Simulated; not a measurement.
## Nudged elastic band of AlB₂H₅

The run: nudged elastic band of AlB₂H₅, SMILES [BH2][AlH][BH2]. Method and program: RKS B3LYP-D4/6-31G.

It belongs to a series of runs on one base structure; here: band between the two ends.

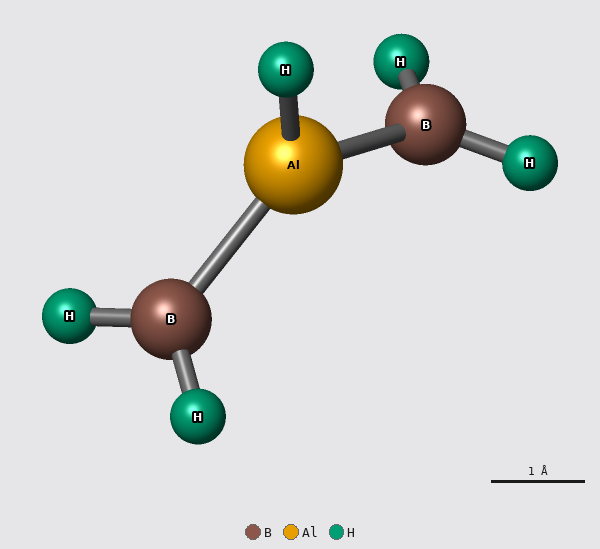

Figure 1. The starting structure (ball-and-stick view, seen at a tilt). Sticks mark near contacts. Bond lengths as drawn: Al–B 2.12 Å, Al–H 1.62 Å and B–H 1.20 Å.

## The input
```yaml
crystal:
  periodic: [false, false, false]
  atoms:
    - { symbol: B, position_ang: [-1.098805, 0.861108, -1.304254] }
    - { symbol: Al, position_ang: [0.036828, 0.4974, 0.451682] }
    - { symbol: B, position_ang: [1.06358, -1.303636, 0.9063] }
    - { symbol: H, position_ang: [-2.272145, 0.619359, -1.37497] }
    - { symbol: H, position_ang: [-0.615447, 1.324448, -2.300286] }
    - { symbol: H, position_ang: [0.13508, 1.703651, 1.532678] }
    - { symbol: H, position_ang: [2.206565, -1.49189, 0.592136] }
    - { symbol: H, position_ang: [0.544344, -2.21046, 1.496714] }
basis:
  gaussian: { orbitals: "6-31G" }
hamiltonian:
  xc: b3lyp
  dispersion: d4
neb:
  order_check: false
  images: 7
  f_tol: 0.05
  max_iterations: 60
  final_atoms:
    - { symbol: B, position_ang: [-1.0969509, 0.8587233, -1.30112919] }
    - { symbol: Al, position_ang: [0.04247983, 0.50678149, 0.4547468] }
    - { symbol: B, position_ang: [1.06080547, -1.3005247, 0.90416811] }
    - { symbol: H, position_ang: [-2.26962104, 0.61236977, -1.36850905] }
    - { symbol: H, position_ang: [-0.61581806, 1.31302574, -2.30238963] }
    - { symbol: H, position_ang: [0.14124112, 1.71182762, 1.53719151] }
    - { symbol: H, position_ang: [0.5415348, -2.20080306, 1.50445285] }
    - { symbol: H, position_ang: [2.19632877, -1.50142017, 0.57146859] }
  initial_path:
    images:
      - { positions_ang: [[-1.098805, 0.861108, -1.304254], [0.036828, 0.4974, 0.451682], [1.06358, -1.303636, 0.9063], [-2.272145, 0.619359, -1.37497], [-0.615447, 1.324448, -2.300286], [0.13508, 1.703651, 1.532678], [2.206565, -1.49189, 0.592136], [0.544344, -2.21046, 1.496714]] }
      - { positions_ang: [[-1.11239785, 0.86774825, -1.29768999], [0.07867739, 0.49186269, 0.40700178], [1.03706277, -1.31302218, 0.93365548], [-2.12239567, 0.47652863, -1.51356715], [-0.8310171, 1.48816747, -2.12269466], [0.29116639, 1.71779859, 1.40303745], [1.76618942, -1.60611618, 0.91634671], [0.89271465, -2.12298727, 1.27391038]] }
      - { positions_ang: [[-1.1259907, 0.8743885, -1.29112598], [0.12052678, 0.48632538, 0.36232156], [1.01054554, -1.32240835, 0.96101096], [-1.97264634, 0.33369826, -1.6521643], [-1.0465872, 1.65188695, -1.94510331], [0.44725278, 1.73194617, 1.2733969], [1.32581384, -1.72034236, 1.24055742], [1.24108531, -2.03551454, 1.05110677]] }
      - { positions_ang: [[-1.13958355, 0.88102875, -1.28456197], [0.16237616, 0.48078807, 0.31764134], [0.98402831, -1.33179453, 0.98836644], [-1.82289701, 0.19086789, -1.79076146], [-1.2621573, 1.81560642, -1.76751197], [0.60333917, 1.74609376, 1.14375635], [0.88543826, -1.83456854, 1.56476812], [1.58945596, -1.94804181, 0.82830315]] }
      - { positions_ang: [[-1.15317639, 0.88766899, -1.27799796], [0.20422555, 0.47525076, 0.27296112], [0.95751108, -1.34118071, 1.01572192], [-1.67314768, 0.04803751, -1.92935861], [-1.47772741, 1.9793259, -1.58992063], [0.75942556, 1.76024134, 1.0141158], [0.44506268, -1.94879472, 1.88897883], [1.93782661, -1.86056909, 0.60549953]] }
      - { positions_ang: [[-1.13912002, 0.88043257, -1.28378077], [0.16378912, 0.48313345, 0.31840754], [0.98333468, -1.33101671, 0.98783347], [-1.82226602, 0.18912058, -1.78914622], [-1.26225007, 1.81275086, -1.76803788], [0.60487945, 1.74813791, 1.14488473], [0.46918071, -2.0117968, 1.79284734], [2.00245215, -1.77078186, 0.5969918]] }
      - { positions_ang: [[-1.12506365, 0.87319615, -1.28956358], [0.12335269, 0.49101613, 0.36385396], [1.00915828, -1.3208527, 0.95994501], [-1.97138436, 0.33020364, -1.64893383], [-1.04677273, 1.64617582, -1.94615513], [0.45033334, 1.73603448, 1.27565365], [0.49329874, -2.07479889, 1.69671584], [2.06707769, -1.68099463, 0.58848406]] }
      - { positions_ang: [[-1.11100727, 0.86595972, -1.29534638], [0.08291626, 0.49889881, 0.40930038], [1.03498187, -1.3106887, 0.93205656], [-2.1205027, 0.47128671, -1.50872144], [-0.83129539, 1.47960078, -2.12427238], [0.29578723, 1.72393105, 1.40642258], [0.51741677, -2.13780097, 1.60058435], [2.13170323, -1.5912074, 0.57997633]] }
      - { positions_ang: [[-1.0969509, 0.8587233, -1.30112919], [0.04247983, 0.50678149, 0.4547468], [1.06080547, -1.3005247, 0.90416811], [-2.26962104, 0.61236977, -1.36850905], [-0.61581806, 1.31302574, -2.30238963], [0.14124112, 1.71182762, 1.53719151], [0.5415348, -2.20080306, 1.50445285], [2.19632877, -1.50142017, 0.57146859]] }
```

Hardware: 1 thread of Intel Xeon (Sapphire Rapids), 192 GiB of memory available, shared host.

Command:
```bash
dft run input.yaml --threads 1 --pin off --max-ram 2048MiB --backend cpu --events-out ev --progress --plain --runs-dir out
```

## The program's output
```
Engine: dft, x86_64-unknown-linux-gnu
Functional definition: B3LYP
  parameter a0 = 0.2
  parameter ax = 0.72
  parameter ac = 0.81
  exchange = (1 - a0 - ax)*slater_x + ax*b88_x + a0*exact_x
  correlation = (1 - ac)*vwn_rpa_c + ac*lyp_c
582 factors; integrals over basis functions are off by at most 2.3e-4 eV
mean field evaluation 1: about -8026.7078 eV, gradient 1.8e1 eV
mean field evaluation 2: about -8027.4359 eV, gradient 1.2e1 eV
mean field evaluation 4: about -8027.9553 eV, gradient 2.8e-1 eV
mean field evaluation 8: about -8027.9518 eV, gradient 7.3e-4 eV
mean field -8027.95178605 eV, -295.0217865962 hartree, gradient 4.7e-5 eV, S^2 0.000000; 0 other end points of the search recorded, 0 dependent functions left out
the calculation of the forces begins
reference -8027.95205758 eV, -295.0217965748 hartree; 14, 14 occupied and 27, 27 virtual orbitals, 582 factors
582 factors; integrals over basis functions are off by at most 2.3e-4 eV
mean field evaluation 16: about -8027.9553 eV, gradient 2.8e-1 eV
mean field -8027.95177330 eV, -295.0217861275 hartree, gradient 5.2e-5 eV, S^2 0.000000; 0 other end points of the search recorded, 0 dependent functions left out
[... from here on the field's lines of each further geometry are left out, up to the last ...]
NEB iter   1: max|band force component| = 9.505e1 eV/Å  barrier→ = 35.2439 eV  barrier← = 35.2440 eV  Δτ_max = 0.1957 Å  (227 SCF iters)
NEB iter   2: max|band force component| = 2.211e1 eV/Å  barrier→ = 10.2483 eV  barrier← = 10.2484 eV  Δτ_max = 0.1976 Å  (186 SCF iters)
NEB iter   3: max|band force component| = 1.304e1 eV/Å  barrier→ = 7.1946 eV  barrier← = 7.1947 eV  Δτ_max = 0.1968 Å  (176 SCF iters)
NEB iter   4: max|band force component| = 6.151e0 eV/Å  barrier→ = 4.4714 eV  barrier← = 4.4715 eV  Δτ_max = 0.1983 Å  (170 SCF iters)
NEB iter   5: max|band force component| = 4.069e0 eV/Å  barrier→ = 3.4535 eV  barrier← = 3.4536 eV  Δτ_max = 0.1988 Å  (164 SCF iters)
NEB iter   6: max|band force component| = 2.857e0 eV/Å  barrier→ = 2.5500 eV  barrier← = 2.5501 eV  Δτ_max = 0.1957 Å  (166 SCF iters)
NEB iter   7: max|band force component| = 3.236e0 eV/Å  barrier→ = 1.4392 eV  barrier← = 1.4393 eV  Δτ_max = 0.2000 Å  (167 SCF iters)
NEB iter   8: max|band force component| = 2.579e0 eV/Å  barrier→ = 0.7245 eV  barrier← = 0.7246 eV  Δτ_max = 0.1974 Å  (164 SCF iters)
NEB iter   9: max|band force component| = 1.895e0 eV/Å  barrier→ = 0.4065 eV  barrier← = 0.4066 eV  Δτ_max = 0.2000 Å  (162 SCF iters)
NEB iter  10: max|band force component| = 1.860e0 eV/Å  barrier→ = 0.2551 eV  barrier← = 0.2552 eV  Δτ_max = 0.1009 Å  (159 SCF iters)
NEB iter  11: max|band force component| = 1.004e0 eV/Å  barrier→ = 0.2858 eV  barrier← = 0.2859 eV  Δτ_max = 0.0999 Å  (160 SCF iters)
NEB iter  12: max|band force component| = 2.515e-1 eV/Å  barrier→ = 0.2211 eV  barrier← = 0.2212 eV  CI = image 4  Δτ_max = 0.1519 Å  (155 SCF iters)
NEB iter  13: max|band force component| = 2.529e-1 eV/Å  barrier→ = 0.2187 eV  barrier← = 0.2188 eV  CI = image 4  Δτ_max = 0.0764 Å  (155 SCF iters)
NEB iter  14: max|band force component| = 1.197e-1 eV/Å  barrier→ = 0.2183 eV  barrier← = 0.2184 eV  CI = image 4  Δτ_max = 0.0215 Å  (151 SCF iters)
NEB iter  15: max|band force component| = 6.929e-2 eV/Å  barrier→ = 0.2183 eV  barrier← = 0.2184 eV  CI = image 4  Δτ_max = 0.0087 Å  (146 SCF iters)
the calculation of the forces begins
reference -8027.92519714 eV, -295.0208094717 hartree; 14, 14 occupied and 27, 27 virtual orbitals, 582 factors
582 factors; integrals over basis functions are off by at most 2.3e-4 eV
mean field evaluation 832: about -8027.7341 eV, gradient 2.1e-2 eV
mean field -8027.73414700 eV, -295.0137885086 hartree, gradient 3.8e-5 eV, S^2 0.000000; 1 other end points of the search recorded, 0 dependent functions left out
the calculation of the forces begins
reference -8027.73441803 eV, -295.0137984687 hartree; 14, 14 occupied and 27, 27 virtual orbitals, 582 factors
NEB iter  16: max|band force component| = 2.288e-2 eV/Å  barrier→ = 0.2183 eV  barrier← = 0.2184 eV  CI = image 4  Δτ_max = 0.0000 Å  (282 SCF iters)
```

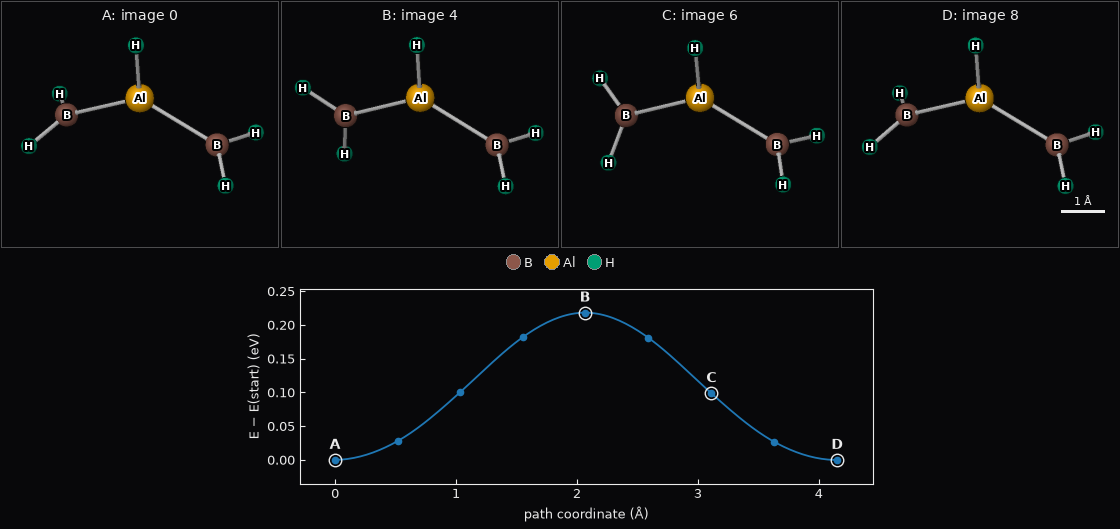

Figure 2. Images of the last band (counted from 0; ball-and-stick, seen at a tilt) above the energy along the path; the line is a cubic interpolation that uses the forces. The highest image is number 4, 0.218 eV above the start and 0.218 eV above the end (the climbing image); start and end have the same energy. The path is 4.15 Å long. The band converged in 16 iterations.

```
Total energy: -8027.90187938 eV, -295.0199525597 hartree
Atom 0 at    -1.040723     0.876070    -1.341001 Å, force     0.001234    -0.001426     0.000984 eV/Å
Atom 1 at    -0.048312     0.505022     0.492947 Å, force     0.000863     0.001877     0.000988 eV/Å
Atom 2 at     1.085359    -1.313335     0.921506 Å, force    -0.002466    -0.000708     0.000411 eV/Å
Atom 3 at    -2.179091     0.550306    -1.545647 Å, force    -0.000831    -0.000043    -0.000413 eV/Å
Atom 4 at    -0.510140     1.421427    -2.271068 Å, force    -0.000102    -0.000076    -0.001524 eV/Å
Atom 5 at    -0.141188     1.646101     1.640550 Å, force    -0.000236     0.000245     0.000951 eV/Å
Atom 6 at     1.631364    -1.482054     1.975206 Å, force     0.000609    -0.000141    -0.000681 eV/Å
Atom 7 at     1.202730    -2.203557     0.127507 Å, force     0.000928     0.000272    -0.000716 eV/Å
Dipole moment:     0.036602    -0.117369    -0.055897 e Å
this run last wrote the band of iteration 16 to [file]
```

## The last band as extended XYZ (Å, eV, eV/Å)
```
8
Properties=species:S:1:pos:R:3:forces:R:3 image=0 energy=-8028.11990
B    -1.0988    0.8611   -1.3043   -0.0013   0.0038   0.0036
Al    0.0368    0.4974    0.4517    0.0107   0.0043  -0.0114
B     1.0636   -1.3036    0.9063   -0.0018  -0.0025   0.0101
H    -2.2721    0.6194   -1.3750   -0.0013  -0.0028  -0.0015
H    -0.6154    1.3244   -2.3003    0.0013  -0.0032  -0.0002
H     0.1351    1.7037    1.5327   -0.0043  -0.0011   0.0066
H     2.2066   -1.4919    0.5921   -0.0041   0.0011  -0.0064
H     0.5443   -2.2105    1.4967    0.0009   0.0005  -0.0008
8
Properties=species:S:1:pos:R:3:forces:R:3 image=1 energy=-8028.09193
B    -1.0895    0.8677   -1.3022    0.0062  -0.0041  -0.0002
Al    0.0761    0.5219    0.4374   -0.0074  -0.0074   0.0004
B     1.0716   -1.3039    0.8953   -0.0050   0.0044   0.0016
H    -2.2713    0.6490   -1.2753    0.0048  -0.0034  -0.0183
H    -0.6736    1.2667   -2.3531    0.0159   0.0143   0.0068
H     0.1407    1.7147    1.5351   -0.0184  -0.0100   0.0152
H     2.2672   -1.3996    0.9168    0.0104  -0.0046  -0.0694
H     0.4788   -2.3164    1.1459   -0.0065   0.0109   0.0639
8
Properties=species:S:1:pos:R:3:forces:R:3 image=2 energy=-8028.01949
B    -1.0882    0.8804   -1.3006    0.0154  -0.0156   0.0028
Al    0.0974    0.5322    0.4233   -0.0045   0.0025   0.0088
B     1.0632   -1.3265    0.9000   -0.0234   0.0149  -0.0123
H    -2.2737    0.6850   -1.2347    0.0067  -0.0025  -0.0162
H    -0.7021    1.2524   -2.3715    0.0256   0.0237  -0.0108
H     0.1921    1.7406    1.5017   -0.0405  -0.0220   0.0272
H     2.1956   -1.3766    1.2878    0.0727   0.0087  -0.0921
H     0.5157   -2.3875    0.7940   -0.0520  -0.0098   0.0925
8
Properties=species:S:1:pos:R:3:forces:R:3 image=3 energy=-8027.93801
B    -1.0429    0.8876   -1.3334    0.0135   0.0036  -0.0097
Al    0.0138    0.5197    0.4659   -0.0036   0.0010   0.0070
B     1.0697   -1.3254    0.9155    0.0006   0.0011   0.0009
H    -2.2116    0.6120   -1.4160    0.0164  -0.0007  -0.0080
H    -0.5745    1.3587   -2.3322    0.0096   0.0100  -0.0012
H    -0.0264    1.6790    1.5993   -0.0379  -0.0215   0.0177
H     1.9537   -1.3654    1.7242    0.0619   0.0249  -0.0570
H     0.8181   -2.3662    0.3768   -0.0604  -0.0184   0.0502
8
Properties=species:S:1:pos:R:3:forces:R:3 image=4 energy=-8027.90161
B    -1.0407    0.8761   -1.3410    0.0012  -0.0014   0.0010
Al   -0.0483    0.5050    0.4929    0.0009   0.0019   0.0010
B     1.0854   -1.3133    0.9215   -0.0025  -0.0007   0.0004
H    -2.1791    0.5503   -1.5456   -0.0008   0.0000  -0.0004
H    -0.5101    1.4214   -2.2711   -0.0001  -0.0001  -0.0015
H    -0.1412    1.6461    1.6405   -0.0002   0.0002   0.0010
H     1.6314   -1.4821    1.9752    0.0006  -0.0001  -0.0007
H     1.2027   -2.2036    0.1275    0.0009   0.0003  -0.0007
8
Properties=species:S:1:pos:R:3:forces:R:3 image=5 energy=-8027.93874
B    -1.0646    0.8605   -1.3312   -0.0131  -0.0116   0.0070
Al   -0.0578    0.4929    0.4967    0.0066   0.0031   0.0001
B     1.0813   -1.3073    0.9233   -0.0011  -0.0014  -0.0057
H    -2.1923    0.5381   -1.5829   -0.0114   0.0021   0.0075
H    -0.4983    1.4283   -2.2286   -0.0118  -0.0135   0.0024
H    -0.0967    1.6653    1.6160    0.0390   0.0180  -0.0161
H     1.2970   -1.6693    2.0455   -0.0763  -0.0422   0.0105
H     1.5313   -2.0086    0.0614    0.0681   0.0454  -0.0057
8
Properties=species:S:1:pos:R:3:forces:R:3 image=6 energy=-8028.02102
B    -1.0903    0.8486   -1.3140   -0.0109  -0.0034   0.0014
Al   -0.0342    0.4896    0.4900    0.0068   0.0058  -0.0046
B     1.0656   -1.3029    0.9219    0.0059  -0.0100  -0.0087
H    -2.2266    0.5501   -1.5507   -0.0115   0.0011   0.0211
H    -0.5172    1.4000   -2.2178   -0.0185  -0.0214   0.0020
H     0.0193    1.7014    1.5667    0.0447   0.0167  -0.0202
H     0.9831   -1.8666    1.9770   -0.0953  -0.0523  -0.0201
H     1.8001   -1.8202    0.1270    0.0788   0.0634   0.0291
8
Properties=species:S:1:pos:R:3:forces:R:3 image=7 energy=-8028.09316
B    -1.0985    0.8504   -1.3023   -0.0060   0.0041   0.0032
Al    0.0015    0.4960    0.4776    0.0077  -0.0026  -0.0077
B     1.0528   -1.3024    0.9152    0.0035   0.0005  -0.0060
H    -2.2522    0.5743   -1.4750   -0.0050   0.0016   0.0189
H    -0.5544    1.3641   -2.2433   -0.0130  -0.0150  -0.0070
H     0.1116    1.7173    1.5397    0.0220   0.0082  -0.0088
H     0.7139   -2.0541    1.7864   -0.0508  -0.0302  -0.0317
H     2.0253   -1.6456    0.3017    0.0415   0.0333   0.0390
8
Properties=species:S:1:pos:R:3:forces:R:3 image=8 energy=-8028.12000
B    -1.0970    0.8587   -1.3011   -0.0002   0.0008  -0.0002
Al    0.0425    0.5068    0.4547   -0.0003  -0.0002   0.0001
B     1.0608   -1.3005    0.9042    0.0008  -0.0012   0.0005
H    -2.2696    0.6124   -1.3685   -0.0001   0.0000  -0.0001
H    -0.6158    1.3130   -2.3024    0.0002  -0.0001   0.0008
H     0.1412    1.7118    1.5372    0.0005  -0.0014  -0.0013
H     0.5415   -2.2008    1.5045    0.0001   0.0009  -0.0002
H     2.1963   -1.5014    0.5715   -0.0009   0.0012   0.0004
```

## Results in brief

```json
{"quantity": "outcome", "value": "converged"}
{"quantity": "highest image above the start", "value": "0.218 eV"}
{"quantity": "highest image above the end", "value": "0.218 eV"}
{"quantity": "wall time", "value": "3.3 min"}
{"quantity": "peak memory", "value": "0.12 GiB"}
```

## Remarks

Whether the highest image is a saddle point, and of what order, was not checked.
